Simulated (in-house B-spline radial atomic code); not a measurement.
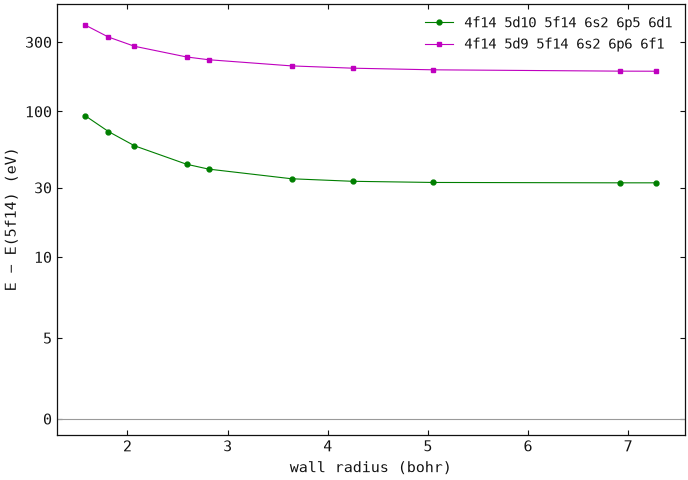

The lawrencium ion Lr³⁺ in the configuration [Rn] 5f14. It is put inside a hard spherical wall of varying radius. Level of theory: scalar-relativistic (spin-free one-electron X2C) Hartree-Fock, spin-polarised, average of configuration, Fermi nucleus, hard spherical wall, basis-set limit. Computed with an in-house B-spline radial code. The plot shows the energy of other fillings against the starting one at the same radius, on a scale that is linear within ±10 eV and logarithmic beyond.

> Does confinement change the order of these fillings?

Against 5f14: 4f14 5d10 5f14 6s2 6p5 6d1 lies 32.3 eV above it at 7.28 bohr and never crosses it, ending at 93.2 eV at 1.58 bohr; 4f14 5d9 5f14 6s2 6p6 6f1 lies 188.9 eV above it at 7.28 bohr and never crosses it, ending at 391.4 eV at 1.58 bohr. At the tightest wall the lowest of the fillings run is 5f14; others weren't tried.

Cost: 30 timed runs behind this took 0.18 to 0.31 s of wall time each (median 0.26 s), on one thread (processor not recorded).
